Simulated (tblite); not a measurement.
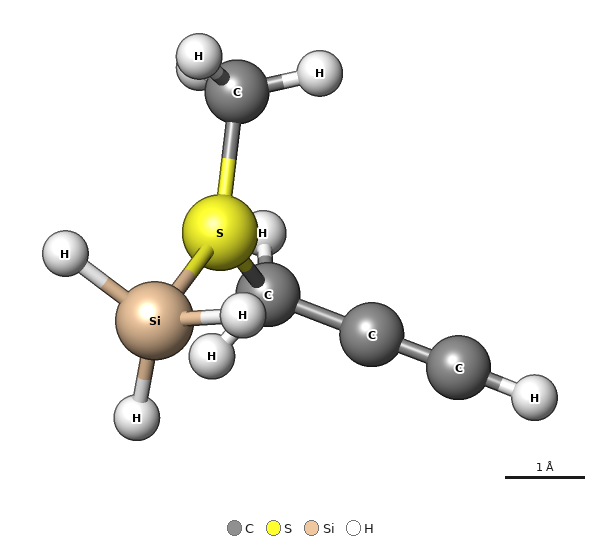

*The input geometry (ball-and-stick view, seen at a tilt).*

Bond lengths as drawn: C–C 1.20 to 1.43 Å, C–H 1.05 to 1.09 Å, C–S 1.83 to 1.87 Å, H–Si 1.45 to 1.46 Å and S–Si 2.32 Å.

Saddle-point search, with input and output: C4H9SSi (charge +1)

C4H9SSi, charge +1, computed with GFN2-xTB saddle search (eigenvector following) and harmonic vibrations, gas phase (tblite 0.8.0).

### Input file
```
{"job": {"xc": "GFN2-xTB", "basis": "xTB", "kind": "saddle"}, "charge": 1, "multiplicity": 1}
C      3.060846    -0.273891     0.706888
C      2.176354    -0.174111    -0.095303
C      1.093085    -0.058766    -1.025853
S     -0.564505     0.061177    -0.171723
C     -1.029790     1.825280    -0.124254
Si    -1.774399    -1.723132     0.696057
H      3.868271    -0.361720     1.372864
H      1.017136    -0.936148    -1.666896
H      1.167959     0.847261    -1.625886
H     -0.974685     2.219444    -1.134934
H     -0.359957     2.356282     0.546230
H     -2.049940     1.866532     0.243424
H     -1.513704    -1.573451     2.121656
H     -3.085926    -1.340140     0.195531
H     -1.030745    -2.734616    -0.037802
```

The first line tells a small driver script what to run in tblite; the rest is the geometry in Å.

Launched with:
```bash
OMP_NUM_THREADS=1 python <driver script> task.json out
```

### The program's output
```
step      E/eV     max force
  0    -479.31989   0.2647
  1    -479.31822   0.1260
  2    -479.31998   0.0733
  3    -479.32281   0.1037
  4    -479.32492   0.2184
  5    -479.32434   0.0388
  6    -479.32596   0.0260
  7    -479.32826   0.0851
  8    -479.32679   0.0161
  9    -479.32815   0.0266
 10    -479.32953   0.0363
 11    -479.33077   0.0163
 12    -479.33253   0.0481
 13    -479.33137   0.0086
 14    -479.33233   0.0117
 15    -479.33336   0.0127
 16    -479.33452   0.0114
 17    -479.33606   0.0277
 18    -479.33736   0.0224
 19    -479.33928   0.0539
 20    -479.33794   0.0319
 21    -479.33855   0.0117
 22    -479.33943   0.0185
 23    -479.34020   0.0150
 24    -479.34120   0.0476
 25    -479.34060   0.0102
 26    -479.34116   0.0077
 27    -479.34189   0.0219
 28    -479.34264   0.0298
 29    -479.34336   0.0177
 30    -479.34430   0.0351
 31    -479.34512   0.0229
 32    -479.34585   0.0671
 33    -479.34540   0.0092
 34    -479.34582   0.0216
 35    -479.34606   0.0185
 36    -479.34627   0.0288
 37    -479.34629   0.0028
lowest wavenumbers (cm-1): -223.3 24.6 36.2 75.5 97.9 125.4
```

### Trajectory as extended XYZ (Å, eV, eV/Å), 12 frames, from step=0 to step=37
```
15
Properties=species:S:1:pos:R:3:forces:R:3 step=0 energy=-479.31989
C     3.0608   -0.2739    0.7069   -0.0070   0.0030  -0.0110
C     2.1764   -0.1741   -0.0953    0.0080   0.0040   0.0120
C     1.0931   -0.0588   -1.0259    0.0430   0.0100   0.0710
S    -0.5645    0.0612   -0.1717   -0.1170  -0.0140  -0.2370
C    -1.0298    1.8253   -0.1243    0.0560  -0.0040   0.0910
Si   -1.7744   -1.7231    0.6961    0.0440   0.0140   0.0890
H     3.8683   -0.3617    1.3729   -0.0070   0.0080   0.0100
H     1.0171   -0.9361   -1.6669    0.0100  -0.0160  -0.0100
H     1.1680    0.8473   -1.6259   -0.0040   0.0100  -0.0170
H    -0.9747    2.2194   -1.1349   -0.0170  -0.0050   0.0240
H    -0.3600    2.3563    0.5462   -0.0070  -0.0080  -0.0130
H    -2.0499    1.8665    0.2434    0.0190   0.0000  -0.0040
H    -1.5137   -1.5735    2.1217   -0.0160  -0.0130  -0.0200
H    -3.0859   -1.3401    0.1955    0.0020   0.0120   0.0020
H    -1.0307   -2.7346   -0.0378   -0.0080  -0.0030   0.0120
15
Properties=species:S:1:pos:R:3:forces:R:3 step=3 energy=-479.32281
C     3.1139   -0.1395    0.6766   -0.0760   0.0090  -0.0700
C     2.2196   -0.1157   -0.1225    0.0560  -0.0040   0.0510
C     1.1175   -0.0951   -1.0391    0.0350   0.0080   0.0020
S    -0.5201    0.0075   -0.1361   -0.0110  -0.0140  -0.0020
C    -0.9770    1.7694   -0.0597   -0.0060   0.0060   0.0170
Si   -1.8790   -1.7145    0.6476   -0.0050   0.0040   0.0120
H     3.9282   -0.1597    1.3416   -0.0340   0.0080  -0.0270
H     1.0626   -1.0112   -1.6285    0.0090   0.0270   0.0230
H     1.1386    0.7801   -1.6906    0.0010  -0.0410   0.0250
H    -1.0301    2.1635   -1.0704   -0.0010   0.0040   0.0090
H    -0.2374    2.2983    0.5343   -0.0010  -0.0040  -0.0110
H    -1.9515    1.8201    0.4159    0.0290  -0.0070  -0.0040
H    -1.7092   -1.5501    2.0861   -0.0060  -0.0010  -0.0410
H    -3.1395   -1.2787    0.0608    0.0240  -0.0060   0.0080
H    -1.1366   -2.7744   -0.0160   -0.0130   0.0130   0.0090
15
Properties=species:S:1:pos:R:3:forces:R:3 step=6 energy=-479.32596
C     3.1103   -0.0964    0.6770   -0.0180   0.0080  -0.0170
C     2.2186   -0.0998   -0.1241    0.0140  -0.0020   0.0120
C     1.1178   -0.1106   -1.0406    0.0080  -0.0010   0.0000
S    -0.5189   -0.0060   -0.1373   -0.0020  -0.0040   0.0000
C    -0.9561    1.7597   -0.0442   -0.0020   0.0040   0.0060
Si   -1.9002   -1.7156    0.6304   -0.0040   0.0010  -0.0030
H     3.9224   -0.0937    1.3434   -0.0080   0.0070  -0.0070
H     1.0726   -1.0395   -1.6089    0.0030   0.0040   0.0080
H     1.1299    0.7491   -1.7108   -0.0010  -0.0130   0.0030
H    -1.0550    2.1536   -1.0516    0.0000   0.0010   0.0090
H    -0.1829    2.2820    0.5115   -0.0020  -0.0060  -0.0050
H    -1.9046    1.8198    0.4794    0.0150  -0.0010   0.0000
H    -1.7340   -1.5553    2.0678   -0.0040   0.0000  -0.0040
H    -3.1526   -1.2654    0.0399    0.0030   0.0000  -0.0020
H    -1.1674   -2.7818   -0.0320   -0.0030   0.0010   0.0000
15
Properties=species:S:1:pos:R:3:forces:R:3 step=10 energy=-479.32953
C     3.1067   -0.0368    0.6710   -0.0260   0.0040  -0.0250
C     2.2158   -0.0803   -0.1298    0.0220   0.0020   0.0180
C     1.1141   -0.1347   -1.0439    0.0090  -0.0020  -0.0030
S    -0.5205   -0.0211   -0.1391   -0.0010   0.0020   0.0010
C    -0.9253    1.7506   -0.0172    0.0010   0.0010   0.0060
Si   -1.9292   -1.7184    0.6063   -0.0020   0.0030  -0.0030
H     3.9186   -0.0019    1.3371   -0.0090   0.0070  -0.0090
H     1.0781   -1.0832   -1.5796    0.0020   0.0090   0.0100
H     1.1148    0.7016   -1.7435    0.0000  -0.0150   0.0070
H    -1.0736    2.1511   -1.0158    0.0030   0.0000   0.0070
H    -0.1129    2.2566    0.4961   -0.0030  -0.0070  -0.0030
H    -1.8409    1.8245    0.5601    0.0110  -0.0020  -0.0010
H    -1.7887   -1.5517    2.0453   -0.0040   0.0010   0.0050
H    -3.1682   -1.2664   -0.0094   -0.0060   0.0030  -0.0050
H    -1.1886   -2.7899   -0.0375    0.0010  -0.0060  -0.0040
15
Properties=species:S:1:pos:R:3:forces:R:3 step=13 energy=-479.33137
C     3.1068   -0.0105    0.6578   -0.0040   0.0050  -0.0050
C     2.2142   -0.0714   -0.1394    0.0030   0.0020   0.0020
C     1.1103   -0.1448   -1.0488    0.0010  -0.0020  -0.0010
S    -0.5217   -0.0286   -0.1397    0.0000   0.0000   0.0000
C    -0.9080    1.7452    0.0046    0.0020  -0.0010   0.0030
Si   -1.9452   -1.7186    0.5945   -0.0040  -0.0010  -0.0010
H     3.9203    0.0384    1.3207   -0.0010   0.0080  -0.0030
H     1.0773   -1.1008   -1.5704    0.0010  -0.0020   0.0030
H     1.1041    0.6811   -1.7602   -0.0010  -0.0060  -0.0010
H    -1.0696    2.1565   -0.9875    0.0030   0.0000   0.0040
H    -0.0817    2.2383    0.5078    0.0020  -0.0040   0.0010
H    -1.8122    1.8227    0.5987    0.0050  -0.0010   0.0020
H    -1.8478   -1.5193    2.0334   -0.0040   0.0000  -0.0060
H    -3.1703   -1.2914   -0.0663    0.0020  -0.0010  -0.0010
H    -1.1766   -2.7967   -0.0052   -0.0050   0.0020   0.0010
15
Properties=species:S:1:pos:R:3:forces:R:3 step=16 energy=-479.33452
C     3.1078    0.0433    0.6360   -0.0070   0.0040  -0.0080
C     2.2124   -0.0527   -0.1548    0.0060   0.0020   0.0050
C     1.1050   -0.1649   -1.0560    0.0020  -0.0020  -0.0010
S    -0.5227   -0.0441   -0.1405    0.0000   0.0010   0.0010
C    -0.8769    1.7327    0.0406    0.0030  -0.0010   0.0020
Si   -1.9750   -1.7185    0.5746   -0.0030  -0.0010  -0.0010
H     3.9238    0.1212    1.2930   -0.0030   0.0070  -0.0040
H     1.0799   -1.1361   -1.5494    0.0010   0.0000   0.0040
H     1.0856    0.6399   -1.7909   -0.0010  -0.0060   0.0000
H    -1.0453    2.1647   -0.9415    0.0030   0.0000   0.0040
H    -0.0344    2.2020    0.5397    0.0020  -0.0040   0.0010
H    -1.7707    1.8156    0.6494    0.0040  -0.0010   0.0030
H    -1.9329   -1.4788    2.0099   -0.0040   0.0000  -0.0060
H    -3.1768   -1.3165   -0.1429    0.0020   0.0000  -0.0010
H    -1.1797   -2.8077    0.0328   -0.0050   0.0020   0.0010
15
Properties=species:S:1:pos:R:3:forces:R:3 step=20 energy=-479.33794
C     3.1054    0.1145    0.6150   -0.0230   0.0020  -0.0220
C     2.2095   -0.0279   -0.1686    0.0200   0.0030   0.0160
C     1.1009   -0.1918   -1.0607    0.0080  -0.0030  -0.0030
S    -0.5238   -0.0632   -0.1415    0.0000   0.0000   0.0000
C    -0.8397    1.7159    0.0774    0.0030  -0.0010   0.0030
Si   -2.0106   -1.7180    0.5509    0.0010   0.0060  -0.0050
H     3.9223    0.2313    1.2654   -0.0090   0.0050  -0.0090
H     1.0880   -1.1821   -1.5158    0.0020   0.0100   0.0080
H     1.0666    0.5839   -1.8263    0.0010  -0.0120   0.0070
H    -1.0124    2.1699   -0.8939    0.0020   0.0000   0.0020
H     0.0200    2.1578    0.5725    0.0010  -0.0040   0.0010
H    -1.7227    1.8062    0.7007    0.0030  -0.0010   0.0030
H    -2.0039   -1.4573    1.9819   -0.0030   0.0040   0.0180
H    -3.1903   -1.3203   -0.2027   -0.0140   0.0060  -0.0110
H    -1.2092   -2.8189    0.0455    0.0080  -0.0140  -0.0070
15
Properties=species:S:1:pos:R:3:forces:R:3 step=23 energy=-479.34020
C     3.1029    0.1641    0.5973   -0.0110   0.0020  -0.0100
C     2.2074   -0.0110   -0.1799    0.0090   0.0030   0.0070
C     1.0989   -0.2099   -1.0646    0.0040  -0.0010  -0.0010
S    -0.5239   -0.0774   -0.1427   -0.0010   0.0030   0.0010
C    -0.8134    1.7022    0.1055    0.0030  -0.0010   0.0020
Si   -2.0360   -1.7163    0.5340   -0.0030  -0.0010   0.0000
H     3.9198    0.3074    1.2421   -0.0040   0.0050  -0.0040
H     1.0954   -1.2113   -1.4939    0.0010   0.0020   0.0040
H     1.0544    0.5457   -1.8493    0.0000  -0.0060   0.0020
H    -0.9905    2.1730   -0.8571    0.0030  -0.0010   0.0050
H     0.0585    2.1242    0.5966   -0.0010  -0.0040  -0.0010
H    -1.6878    1.7960    0.7404    0.0040  -0.0020   0.0010
H    -2.0617   -1.4321    1.9616   -0.0020  -0.0010  -0.0080
H    -3.1977   -1.3267   -0.2535    0.0040  -0.0010   0.0010
H    -1.2261   -2.8278    0.0636   -0.0060   0.0030   0.0020
15
Properties=species:S:1:pos:R:3:forces:R:3 step=26 energy=-479.34116
C     3.1006    0.1909    0.5912   -0.0050   0.0030  -0.0050
C     2.2063   -0.0021   -0.1829    0.0040   0.0020   0.0030
C     1.0989   -0.2203   -1.0643    0.0020  -0.0010   0.0000
S    -0.5239   -0.0843   -0.1431    0.0000   0.0000   0.0000
C    -0.8011    1.6954    0.1157    0.0020  -0.0010   0.0020
Si   -2.0481   -1.7154    0.5261   -0.0030  -0.0010  -0.0010
H     3.9167    0.3490    1.2335   -0.0020   0.0050  -0.0030
H     1.1009   -1.2278   -1.4788    0.0010   0.0000   0.0030
H     1.0500    0.5235   -1.8599    0.0000  -0.0040   0.0000
H    -0.9780    2.1727   -0.8437    0.0020   0.0000   0.0030
H     0.0753    2.1086    0.6060    0.0020  -0.0030   0.0010
H    -1.6726    1.7915    0.7540    0.0020  -0.0010   0.0020
H    -2.0749   -1.4339    1.9541   -0.0030   0.0000  -0.0060
H    -3.2056   -1.3167   -0.2630    0.0030  -0.0010   0.0010
H    -1.2446   -2.8311    0.0550   -0.0050   0.0030   0.0010
15
Properties=species:S:1:pos:R:3:forces:R:3 step=30 energy=-479.34430
C     3.0910    0.2856    0.5559   -0.0260  -0.0050  -0.0230
C     2.2002    0.0305   -0.2049    0.0230   0.0070   0.0190
C     1.0958   -0.2543   -1.0710    0.0070  -0.0010  -0.0010
S    -0.5246   -0.1103   -0.1463   -0.0020   0.0080   0.0020
C    -0.7501    1.6671    0.1702    0.0030  -0.0010   0.0010
Si   -2.0955   -1.7105    0.4926   -0.0040  -0.0050   0.0030
H     3.9050    0.4947    1.1864   -0.0080   0.0020  -0.0070
H     1.1169   -1.2809   -1.4356    0.0010   0.0080   0.0050
H     1.0290    0.4493   -1.9014    0.0010  -0.0080   0.0070
H    -0.9376    2.1774   -0.7701    0.0030  -0.0030   0.0070
H     0.1502    2.0417    0.6491   -0.0050  -0.0050  -0.0040
H    -1.6022    1.7677    0.8338    0.0050  -0.0030  -0.0010
H    -2.1822   -1.3808    1.9085    0.0000  -0.0040  -0.0210
H    -3.2155   -1.3311   -0.3591    0.0130  -0.0040   0.0090
H    -1.2805   -2.8462    0.0920   -0.0130   0.0130   0.0050
15
Properties=species:S:1:pos:R:3:forces:R:3 step=33 energy=-479.34540
C     3.0848    0.3328    0.5378   -0.0070   0.0000  -0.0060
C     2.1971    0.0463   -0.2150    0.0060   0.0020   0.0050
C     1.0954   -0.2715   -1.0725    0.0020  -0.0010   0.0000
S    -0.5247   -0.1225   -0.1477    0.0000   0.0020   0.0000
C    -0.7258    1.6521    0.1962    0.0010   0.0000   0.0010
Si   -2.1180   -1.7070    0.4759   -0.0020  -0.0010   0.0000
H     3.8969    0.5676    1.1615   -0.0030   0.0020  -0.0030
H     1.1267   -1.3063   -1.4115    0.0010   0.0020   0.0020
H     1.0209    0.4108   -1.9196    0.0000  -0.0030   0.0020
H    -0.9181    2.1782   -0.7342    0.0010  -0.0010   0.0020
H     0.1851    2.0084    0.6686    0.0000  -0.0020  -0.0010
H    -1.5681    1.7535    0.8718    0.0020  -0.0010   0.0000
H    -2.2294   -1.3571    1.8844   -0.0010  -0.0010  -0.0050
H    -3.2187   -1.3326   -0.4018    0.0030  -0.0010   0.0020
H    -1.3039   -2.8529    0.1062   -0.0040   0.0030   0.0010
15
Properties=species:S:1:pos:R:3:forces:R:3 step=37 energy=-479.34629
C     3.0717    0.4240    0.5037   -0.0020   0.0000  -0.0020
C     2.1919    0.0765   -0.2324    0.0020   0.0000   0.0010
C     1.0977   -0.3061   -1.0724    0.0010   0.0000   0.0000
S    -0.5241   -0.1457   -0.1506    0.0000   0.0000   0.0000
C    -0.6816    1.6223    0.2429    0.0000   0.0000   0.0000
Si   -2.1606   -1.6979    0.4440    0.0000   0.0000   0.0000
H     3.8784    0.7092    1.1133   -0.0010   0.0000  -0.0010
H     1.1493   -1.3556   -1.3596    0.0000   0.0010   0.0000
H     1.0101    0.3326   -1.9516    0.0000  -0.0010   0.0010
H    -0.8839    2.1770   -0.6684    0.0000   0.0000   0.0000
H     0.2484    1.9461    0.7018    0.0000   0.0000   0.0000
H    -1.5049    1.7232    0.9415    0.0000   0.0000   0.0000
H    -2.3072   -1.3204    1.8418    0.0000   0.0000   0.0000
H    -3.2291   -1.3221   -0.4718    0.0000   0.0000   0.0000
H    -1.3560   -2.8632    0.1178    0.0000   0.0000   0.0000
```

### Results in brief

```tsv
quantity	value
outcome	converged
total energy	−479.3463 eV
point group	C1
hardware	1 CPU thread, shared host
wall time	6.8 s
peak memory	0.2 GiB
```

Hardware used: one thread of Arm Neoverse V2. The machine was shared with other jobs.
